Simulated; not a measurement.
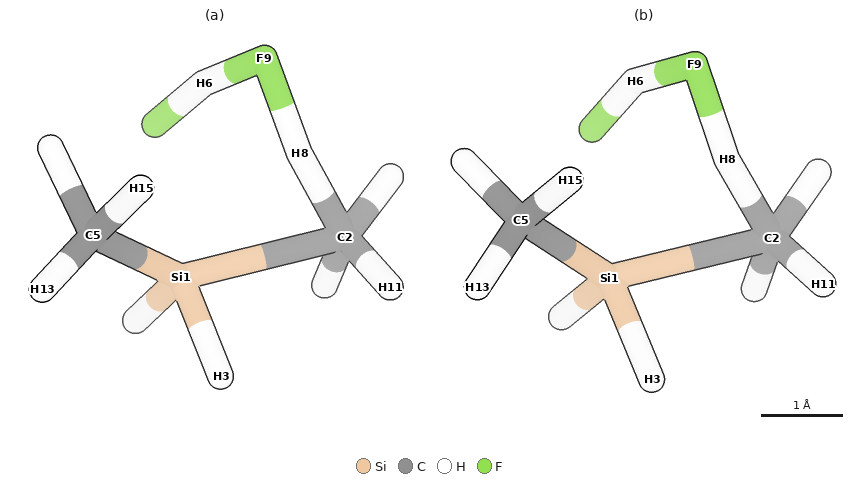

The structure of C2H10F2Si before (left) and after (right) a saddle-point search, at one scale.

A stick model, seen at a tilt.

All numbers below come from RKS PBE0-D4/def2-SVP.

The input:
```yaml
crystal:
  periodic: [false, false, false]
  atoms:
    - {symbol: Si, position_ang: [-0.676984, 0.313389, -0.487169]}
    - {symbol: C, position_ang: [0.427193, -1.477170, -0.720827]}
    - {symbol: H, position_ang: [-1.814375, -0.494905, -0.720242]}
    - {symbol: H, position_ang: [-0.730161, 1.058951, -1.778863]}
    - {symbol: C, position_ang: [-1.108394, 1.149811, 1.029521]}
    - {symbol: H, position_ang: [1.605666, 0.561762, 0.370779]}
    - {symbol: F, position_ang: [1.346871, 1.232736, -0.474438]}
    - {symbol: H, position_ang: [0.925922, -0.872186, 0.307788]}
    - {symbol: F, position_ang: [1.715355, -0.298801, 1.138887]}
    - {symbol: H, position_ang: [1.415529, -1.777663, -0.812005]}
    - {symbol: H, position_ang: [-0.270432, -2.297293, -0.479763]}
    - {symbol: H, position_ang: [0.238817, -1.132530, -1.756658]}
    - {symbol: H, position_ang: [-2.038281, 1.525079, 1.141464]}
    - {symbol: H, position_ang: [-0.195568, 1.913672, 1.376405]}
    - {symbol: H, position_ang: [-0.799952, 0.493430, 1.939256]}
basis:
  gaussian: {orbitals: def2-SVP}
hamiltonian: {xc: pbe0, dispersion: d4}
saddle:
  f_tol: 0.02
  max_steps: 40
  mode_guess:
    - [0.0976, 0.2200, 0.0131]
    - [0.1357, -0.1421, 0.0546]
    - [0.1901, 0.0287, 0.0404]
    - [-0.0206, 0.0445, -0.0859]
    - [0.0055, 0.0572, 0.0261]
    - [-0.0808, -0.2209, 0.1596]
    - [-0.2976, -0.1584, -0.0610]
    - [-0.3556, -0.1252, -0.4427]
    - [0.2810, 0.3233, 0.1718]
    - [0.1010, -0.1572, -0.0814]
    - [-0.0016, -0.0562, 0.0113]
    - [-0.0213, 0.1368, 0.1423]
    - [-0.0187, -0.0130, -0.0301]
    - [-0.0129, 0.0617, 0.0943]
    - [-0.0019, 0.0009, -0.0124]
```

Run as
```bash
dft run in.yaml --threads 8 --pin off --events-out ev --progress --plain --max-ram 19148MiB
```

> Summarise the run.

The atom that moves furthest after the best rigid fit is H14 (0.29 Å). Largest moves by element: H 0.29 Å, C 0.19 Å, F 0.16 Å, Si 0.04 Å. Near-neighbour distances that change, for instance: C5–H14 1.240 → 1.098 Å, Si1–F7 2.223 → 2.098 Å, Si1–H3 1.415 → 1.510 Å, C5–H13 1.009 → 1.101 Å. Bond angles that change, for instance: H14–C5–H15 86.2° → 108.3°, Si1–C5–H13 119.4° → 108.2°, H3–Si1–H4 96.6° → 102.8°. After 18 geometry steps the energy has fallen by 115.0 kJ/mol. The largest force component goes from 7.8 to 0.0012 eV/Å.

Run time: the run behind this (15 atoms in its input) took 4.6 min of wall time on 8 threads of Intel Xeon at 2.5 GHz. The host was shared, so the time is rough. The program was a development build.
